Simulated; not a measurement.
**Run report: Nb, geometry relaxation**

- system: Nb (Im-3m, 1 atom in the cell)
- method: DFT, r2SCAN, PAW with the program's default frozen-core files, scalar-relativistic, no spin polarisation

The structure was built on a prototype by a generator; it need not be a known phase. It belongs to a series of runs on one base structure; here: bulk cell relaxed. Figures and captions count atoms from 1; the log counts them from 0 in places.

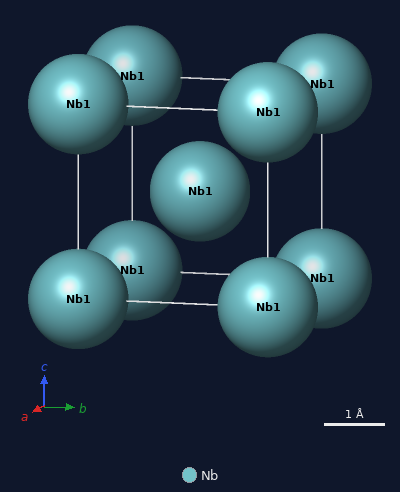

*The input geometry (spheres-only view of the cell 2 times as large as that of the calculation, set on its symmetry axes, seen slightly off an axis; atoms are numbered from 1 in the order of the input). An atom can appear more than once, as a periodic image.*

**Input**
```yaml
crystal:
  lattice:
    - [-1.6511164773, 1.6511164773, 1.6511164773]
    - [1.6511164773, -1.6511164773, 1.6511164773]
    - [1.6511164773, 1.6511164773, -1.6511164773]
  atoms:
    - { symbol: Nb, position: [0.0, 0.0, 0.0] }
kpoints:
  mp_grid: { grid: [18, 18, 18] }
scf:
  occupations: { method: fermi_dirac, width: 0.1 }
hamiltonian:
  xc: r2scan
  pseudopotentials: { kind: paw }
output:
  forces: true
  stress: true
relax:
  f_tol: 0.005
  max_steps: 40
  cell: {}
```

Launched with:
```bash
dft run input.yaml --threads 2 --pin off --max-ram 4096MiB --backend cpu --events-out ev --progress --plain --runs-dir out
```

**Log**
```
Engine: dft, x86_64-unknown-linux-gnu
Pseudopotentials: kind: paw
Pseudopotential: Nb, paw, valence charge 13, recommended cutoff 500 eV (meta_gga), Nb.paw
Functional definition: r2SCAN
  parameter k0 = 0.174
  parameter k1 = 0.065
  parameter a1 = 4.9479
  exchange = r2scan_x(k0 = k0, k1 = k1, a1 = a1)
  correlation = r2scan_c
Crystal: 1 atoms, lattice volume = 18.005 Å³
Basis set: ecut = 500 eV, 459 PW (Γ), exchange–correlation on 96×96×96 points (64 copies of the dense FFT grid, shifted against one another)
Bands: 11, of which v1, the nominal top of the filled ones, is band 7 counted from 1 (6 counted from 0)
Symmetry: 48 space group operations
Space group: Im-3m (ITA 229), of the structure as read, at distance tolerance 2.6e-5 Å
k-points: 195 of 5832
Non-local potential: Nb, projectors of the file, l = 0: 3, l = 1: 2, l = 2: 2, l = 3: 1
PAW form: soft (Blöchl's): semilocal exchange-correlation on the pseudo side does not see the compensation charge
PAW frozen core: Nb, regenerated for the run's functional (the file was generated under x = pbe(κ = 0.804, μ = 0.2195149727645171), c = pbe(β = 0.06672455060314922))
PAW one-centre angular grid: Nb, 590 points (default); XC on 160 Gauss nodes
Initial density: superposition of atomic densities (neutral atoms: chi_scale 0, normalization atom), corrected by the library's trained network
Initial wavefunctions: pseudopotential atomic-orbital guess
Functional: x = r2scan, c = r2scan; τ floored in thin density (d = 2e-4 eV/Å³)
SCF iter   1: F=—  HF=-4563.656287 eV  |F-HF|=—  |Δ(HF+E_count)|=         —  Δρ=1.04e-2  dr2=1.57e-2  dr2_τ=9.81e-3  ethr=1.77e-3  ⟨swp⟩=5.1  Hψ=13128  notcnv=0
preconditioner: auto → none  [metal: Δε(μ)=0.005 eV  Ē_g=8.080 eV  σ=0.100 eV  W_gap=0.01  n_scr=0 (ndim 8)  ℏωp=19.6 eV  f_vac=0.000  D(μ)=1.39/eV (n_scr^D=12)]
SCF iter   2: F=—  HF=-4563.653303 eV  |F-HF|=—  |Δ(HF+E_count)|=   2.98e-3  Δρ=3.43e-3  dr2=6.43e-4  dr2_τ=6.03e-4  ethr=1.20e-4  ⟨swp⟩=2.9  Hψ=5227  notcnv=0
SCF iter   3: F=—  HF=-4563.653630 eV  |F-HF|=—  |Δ(HF+E_count)|=   3.27e-4  Δρ=1.37e-3  dr2=9.38e-5  dr2_τ=1.91e-5  ethr=4.95e-6  ⟨swp⟩=1.8  Hψ=2812  notcnv=0
SCF iter   4: F=—  HF=-4563.653716 eV  |F-HF|=—  |Δ(HF+E_count)|=   8.59e-5  Δρ=7.50e-5  dr2=5.14e-7  dr2_τ=4.82e-8  ethr=7.22e-7  ⟨swp⟩=2.4  Hψ=3030  notcnv=0
iter 5 did not close the SCF: its close was put off for the readings that it lacked (scf_convergence_deferred on its scf_iter line)
SCF iter   5: F=-4563.653716 eV  HF=-4563.653716 eV  |F-HF|=4.20e-9  |Δ(HF+E_count)|=   2.83e-7  Δρ=2.24e-5  dr2=4.58e-8  dr2_τ=2.83e-8  ethr=3.95e-9  ⟨swp⟩=2.0  Hψ=3407  notcnv=0
SCF iter   6: F=-4563.653716 eV  HF=-4563.653716 eV  |F-HF|=5.21e-10  |Δ(HF+E_count)|=   4.87e-9  Δρ=4.58e-6  dr2=1.85e-9  dr2_τ=1.99e-10  ethr=3.52e-10  ⟨swp⟩=2.0  Hψ=7403  notcnv=0
SCF 1 converged in 6 iterations: F = -4563.653716 eV  dr2 = 1.85e-9
  greatest PAW one-centre occupation: 1.000 electrons in one spin orbital (limit 2), on the Nb atom at site 0 (counted from 0), in its partial waves of l = 0
relax step   1: F+E_penalty+E_count = -4563.65371580 eV  Δ(F+E_penalty+E_count) = +0.000e0 eV  max|allowed force component| = 0.000e0 eV/Å  Δτ_max = 0.0000 Å  P = +0.432 GPa  Ω = 18.005 Å³  (6 SCF iters, dr2 threshold 1.00e-7 eV, accepted)
Crystal: 1 atoms, lattice volume = 18.159 Å³
Initial density: handed on by an earlier stage of this run
Initial wavefunctions: those handed on with the density
iter 1 solved again at ethr=1.34e-8 eV; its pass at ethr=3.10e-3 eV (dr2=1.74e-6 eV) is discarded
SCF iter   1: F=—  HF=-4563.651617 eV  |F-HF|=—  |Δ(HF+E_count)|=         —  Δρ=1.59e-4  dr2=1.87e-6  dr2_τ=1.00e-3  ethr=1.34e-8  ⟨swp⟩=3.1  Hψ=16845  notcnv=0
preconditioner: auto → none  [metal: Δε(μ)=0.016 eV  Ē_g=7.977 eV  σ=0.100 eV  W_gap=0.04  n_scr=0 (ndim 8)  ℏωp=19.5 eV  f_vac=0.000  D(μ)=1.41/eV (n_scr^D=12)]
SCF iter   2: F=—  HF=-4563.653315 eV  |F-HF|=—  |Δ(HF+E_count)|=   1.70e-3  Δρ=2.29e-4  dr2=3.86e-6  dr2_τ=5.73e-7  ethr=1.34e-8  ⟨swp⟩=3.6  Hψ=4474  notcnv=0
SCF iter   3: F=—  HF=-4563.653321 eV  |F-HF|=—  |Δ(HF+E_count)|=   5.82e-6  Δρ=8.43e-5  dr2=5.29e-7  dr2_τ=1.39e-7  ethr=1.34e-8  ⟨swp⟩=2.0  Hψ=3414  notcnv=0
SCF iter   4: F=—  HF=-4563.653322 eV  |F-HF|=—  |Δ(HF+E_count)|=   8.69e-7  Δρ=3.96e-5  dr2=1.52e-7  dr2_τ=4.19e-8  ethr=4.07e-9  ⟨swp⟩=2.0  Hψ=3122  notcnv=0
SCF iter   5: F=-4563.653322 eV  HF=-4563.653322 eV  |F-HF|=8.87e-9  |Δ(HF+E_count)|=   6.07e-8  Δρ=8.67e-6  dr2=5.64e-9  dr2_τ=9.05e-10  ethr=7.69e-10  ⟨swp⟩=4.0  Hψ=6777  notcnv=0
SCF 2 converged in 5 iterations: F = -4563.653322 eV  dr2 = 5.64e-9
relax step   2: F+E_penalty+E_count = -4563.65332179 eV  Δ(F+E_penalty+E_count) = +3.940e-4 eV  max|allowed force component| = 0.000e0 eV/Å  Δτ_max = 0.0000 Å  P = -1.051 GPa  Ω = 18.159 Å³  energy of the carried Pulay correction = -9.220e-5 eV  (5 SCF iters, dr2 threshold 1.00e-7 eV, rejected (line search))
Crystal: 1 atoms, lattice volume = 18.050 Å³
iter 1 solved again at ethr=6.73e-9 eV; its pass at ethr=3.10e-3 eV (dr2=8.74e-7 eV) is discarded
SCF iter   1: F=—  HF=-4563.652912 eV  |F-HF|=—  |Δ(HF+E_count)|=         —  Δρ=1.11e-4  dr2=9.34e-7  dr2_τ=5.00e-4  ethr=6.73e-9  ⟨swp⟩=3.1  Hψ=16599  notcnv=0
preconditioner: auto → none  [metal: Δε(μ)=0.010 eV  Ē_g=8.029 eV  σ=0.100 eV  W_gap=0.02  n_scr=0 (ndim 8)  ℏωp=19.5 eV  f_vac=0.000  D(μ)=1.41/eV (n_scr^D=12)]
SCF iter   2: F=—  HF=-4563.653745 eV  |F-HF|=—  |Δ(HF+E_count)|=   8.33e-4  Δρ=1.53e-4  dr2=1.67e-6  dr2_τ=2.63e-7  ethr=6.73e-9  ⟨swp⟩=3.5  Hψ=4438  notcnv=0
SCF iter   3: F=—  HF=-4563.653748 eV  |F-HF|=—  |Δ(HF+E_count)|=   2.86e-6  Δρ=5.96e-5  dr2=2.49e-7  dr2_τ=6.49e-8  ethr=6.73e-9  ⟨swp⟩=2.0  Hψ=3286  notcnv=0
SCF iter   4: F=—  HF=-4563.653749 eV  |F-HF|=—  |Δ(HF+E_count)|=   4.43e-7  Δρ=2.45e-5  dr2=5.58e-8  dr2_τ=1.58e-8  ethr=1.92e-9  ⟨swp⟩=2.0  Hψ=3113  notcnv=0
SCF iter   5: F=—  HF=-4563.653749 eV  |F-HF|=—  |Δ(HF+E_count)|=   2.76e-8  Δρ=5.48e-6  dr2=2.17e-9  dr2_τ=3.76e-10  ethr=4.29e-10  ⟨swp⟩=3.0  Hψ=3455  notcnv=0
SCF iter   6: F=—  HF=-4563.653749 eV  |F-HF|=—  |Δ(HF+E_count)|=   3.82e-9  Δρ=2.00e-6  dr2=3.26e-10  dr2_τ=4.94e-11  ethr=1.67e-11  ⟨swp⟩=3.0  Hψ=3464  notcnv=0
SCF iter   7: F=—  HF=-4563.653749 eV  |F-HF|=—  |Δ(HF+E_count)|=  3.58e-10  Δρ=1.13e-6  dr2=1.06e-10  dr2_τ=1.54e-11  ethr=2.51e-12  ⟨swp⟩=2.2  Hψ=2582  notcnv=0
SCF iter   8: F=—  HF=-4563.653749 eV  |F-HF|=—  |Δ(HF+E_count)|=  1.43e-10  Δρ=3.99e-7  dr2=1.30e-11  dr2_τ=1.86e-12  ethr=1.00e-12  ⟨swp⟩=2.5  Hψ=3097  notcnv=0
SCF iter   9: F=-4563.653749 eV  HF=-4563.653749 eV  |F-HF|=9.09e-13  |Δ(HF+E_count)|=  2.18e-11  Δρ=5.52e-8  dr2=2.47e-13  dr2_τ=3.25e-14  ethr=1.00e-12  ⟨swp⟩=5.0  Hψ=7315  notcnv=0
SCF 3 converged in 9 iterations: F = -4563.653749 eV  dr2 = 2.47e-13
relax step   3: F+E_penalty+E_count = -4563.65374862 eV  Δ(F+E_penalty+E_count) = -3.281e-5 eV  max|allowed force component| = 0.000e0 eV/Å  Δτ_max = 0.0000 Å  P = -0.003 GPa  Ω = 18.050 Å³  energy of the carried Pulay correction = -2.678e-5 eV  (9 SCF iters, accepted)
Initial wavefunctions: pseudopotential atomic-orbital guess (no wavefunctions were taken with the density)
iter 1 solved again at ethr=5.68e-9 eV; its pass at ethr=3.10e-3 eV (dr2=7.38e-7 eV) is discarded
SCF iter   1: F=—  HF=-4563.653774 eV  |F-HF|=—  |Δ(HF+E_count)|=         —  Δρ=7.87e-6  dr2=1.24e-9  dr2_τ=1.34e-8  ethr=5.68e-9  ⟨swp⟩=3.8  Hψ=19979  notcnv=0
preconditioner: auto → none  [metal: Δε(μ)=0.007 eV  Ē_g=8.025 eV  σ=0.100 eV  W_gap=0.02  n_scr=0 (ndim 8)  ℏωp=19.5 eV  f_vac=0.000  D(μ)=1.41/eV (n_scr^D=12)]
SCF iter   2: F=—  HF=-4563.653774 eV  |F-HF|=—  |Δ(HF+E_count)|=   4.77e-8  Δρ=3.86e-6  dr2=2.90e-10  dr2_τ=4.05e-10  ethr=9.55e-12  ⟨swp⟩=2.7  Hψ=3481  notcnv=0
SCF iter   3: F=—  HF=-4563.653774 eV  |F-HF|=—  |Δ(HF+E_count)|=  3.98e-10  Δρ=3.48e-7  dr2=1.49e-11  dr2_τ=4.77e-12  ethr=2.23e-12  ⟨swp⟩=2.6  Hψ=3467  notcnv=0
SCF iter   4: F=-4563.653774 eV  HF=-4563.653774 eV  |F-HF|=2.73e-12  |Δ(HF+E_count)|=  2.73e-12  Δρ=9.93e-8  dr2=5.18e-13  dr2_τ=2.70e-13  ethr=1.00e-12  ⟨swp⟩=5.0  Hψ=7301  notcnv=0
SCF 4 converged in 4 iterations: F = -4563.653774 eV  dr2 = 5.18e-13
relax step   4: F+E_penalty+E_count = -4563.65377386 eV  Δ(F+E_penalty+E_count) = -2.524e-5 eV  max|allowed force component| = 0.000e0 eV/Å  Δτ_max = 0.0000 Å  P = -0.002 GPa  Ω = 18.050 Å³  stress off target by 2.39e-3 GPa  SCF on the basis re-selected at this cell (its energy is not comparable with the rows above)  (4 SCF iters)
```

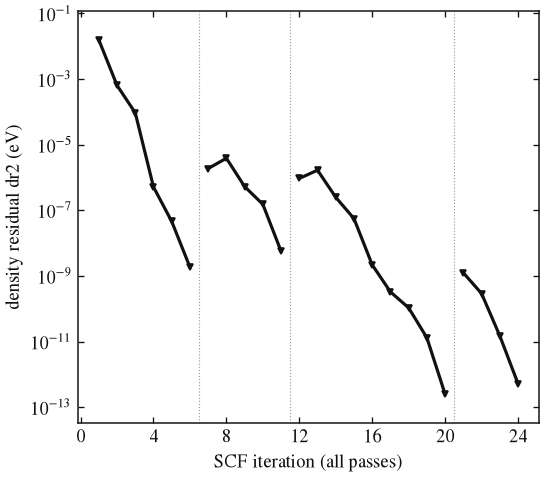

*Convergence of the self-consistent field: density residual dr2 against the SCF iteration. The dotted lines part the SCF passes of the relaxation: geometry steps, rejected trials and re-solves on a re-selected basis.*

The passes take 6, 5, 9 and 4 iterations.

```
basis re-selected at this cell: Δ(F+E_penalty+E_count) = -2.524e-5 eV, ΔP = +0.001 GPa vs the last step (what re-selecting the basis moved, of the pressure what is left beyond the Pulay correction that the steps carried, after the strain that the cell walked since its last selection, with what the two solves' SCF thresholds leave and, on support functions, any second-order correction that the steps lacked; it is no measure of the basis error at this ecutwfc). This SCF's stress stands 2.39e-3 GPa from its target on what of the cell is left free (relax.cell.stress_tol is 5.00e-2 GPa) and its largest allowed force component is 0.00e0 eV/Å (relax.f_tol is 5.00e-3 eV/Å): within both
SCF converged after 4 iterations
Free energy (F): -4563.653774 eV
Harris-Foulkes:  -4563.653774 eV  (|F-HF|=2.73e-12)
Internal energy: -4563.607738 eV  (E = F + TS)
E sigma→0 (E₀):  -4563.630756 eV
Entropy (-TS):   -0.046036 eV (-46.036 meV/atom)
Fermi energy:    17.701093 eV
--- Per-component energies (eV) ---
  E_band       = -78.917083
  E_kinetic    = 394.172725
  E_local      = -692.164731  (includes V_loc(G=0)·N_el)
  E_nonlocal   = 119.486948
  E_hartree    = 214.887443
  E_xc         = -169.712834
  E_vxc        = -236.852321  (∫ρ·V_xc dr)
  E_paw        = -3090.246101  (= ΣΔE_a)
  E_vpaw       = -108.268934  (= ΣTr[D̂ρ^β])
  E_aug_tail   = 0.000004  (compensation charges beyond the density's cutoff)
  E_vtau       = 14.934322  (kinetic-family band-sum trace: ∫τ·v_τ [+ j·A + Jᵃ·Aᵃ] dr)
  E_ewald      = -1339.838761
  E_core_change = -0.192431  (= ΣΔE_core)
  E_smearing   = -0.046036  (= −TS)
  E_closure    = 0.000000  (closes the sum)
  Σ components = -4563.653774   (vs F -4563.653774, Δ=0.00e0)
--- Forces (eV/Å), atoms counted from 1 ---
  atom   1  Nb    -0.00000000    -0.00000000    -0.00000000
  max |Σ_I F_I| component: 4.93e-32 eV/Å
--- Stress (GPa, compression-positive) ---
       -0.002390       0.000000      -0.000000
        0.000000      -0.002390       0.000000
       -0.000000      -0.000000      -0.002390
  P = ⅓ Tr σ = -0.0024 GPa (-0.024 kbar)
--- Relaxed structure (3 steps of the walk, 2 accepted, 1 SCFs on fresh bases) ---
  F+E_penalty+E_count = -4563.65377386 eV   max|allowed force component| = 0.000e0 eV/Å   (the final SCF, on the basis selected at the relaxed cell)
  cell:  # Å, volume = 18.0496 Å³
    - [-1.652478778838516, 1.652478778838516, 1.652478778838516]
    - [1.652478778838516, -1.652478778838516, 1.652478778838516]
    - [1.652478778838516, 1.652478778838516, -1.652478778838516]
  atoms:
    - { symbol: Nb, position: [0.0, 0.0, 0.0] }
```

**Trajectory as extended XYZ (Å, eV, eV/Å), 4 frames, from step=1 to step=4**
```
1
Lattice="-1.6511 1.6511 1.6511 1.6511 -1.6511 1.6511 1.6511 1.6511 -1.6511" Properties=species:S:1:pos:R:3:forces:R:3 step=1 energy=-4563.65372 pressure_GPa=0.43
Nb    0.0000    0.0000    0.0000    0.0000   0.0000   0.0000
1
Lattice="-1.6558 1.6558 1.6558 1.6558 -1.6558 1.6558 1.6558 1.6558 -1.6558" Properties=species:S:1:pos:R:3:forces:R:3 step=2 energy=-4563.65332 pressure_GPa=-1.05 accepted=F
Nb    0.0000    0.0000    0.0000    0.0000   0.0000   0.0000
1
Lattice="-1.6525 1.6525 1.6525 1.6525 -1.6525 1.6525 1.6525 1.6525 -1.6525" Properties=species:S:1:pos:R:3:forces:R:3 step=3 energy=-4563.65375 pressure_GPa=-0.00
Nb    0.0000    0.0000    0.0000    0.0000   0.0000   0.0000
1
Lattice="-1.6525 1.6525 1.6525 1.6525 -1.6525 1.6525 1.6525 1.6525 -1.6525" Properties=species:S:1:pos:R:3:forces:R:3 step=4 energy=-4563.65377 pressure_GPa=-0.00
Nb    0.0000    0.0000    0.0000    0.0000   0.0000   0.0000
```

**Key numbers**

```json
{"quantity": "outcome", "value": "converged"}
{"quantity": "space group (tolerance 0.01 Å)", "value": "Im-3m (229)"}
{"quantity": "electrons treated", "value": "13"}
{"quantity": "free energy", "value": "−4563.6538 eV"}
{"quantity": "Fermi energy", "value": "17.701 eV"}
{"quantity": "pressure", "value": "0.00 GPa"}
{"quantity": "final volume", "value": "18.05 Å³"}
{"quantity": "largest force (length of the vector) at the end", "value": "under 0.001 eV/Å"}
{"quantity": "final cell", "value": "a = 2.862 Å, b = 2.862 Å, c = 2.862 Å, α = 109.47°, β = 109.47°, γ = 109.47°"}
{"quantity": "hardware", "value": "2 threads of Intel Xeon (Granite Rapids), 32 GiB of memory available, shared host"}
{"quantity": "wall time", "value": "4.6 s (CPU time 8.6 s)"}
{"quantity": "peak memory", "value": "0.42 GiB"}
```
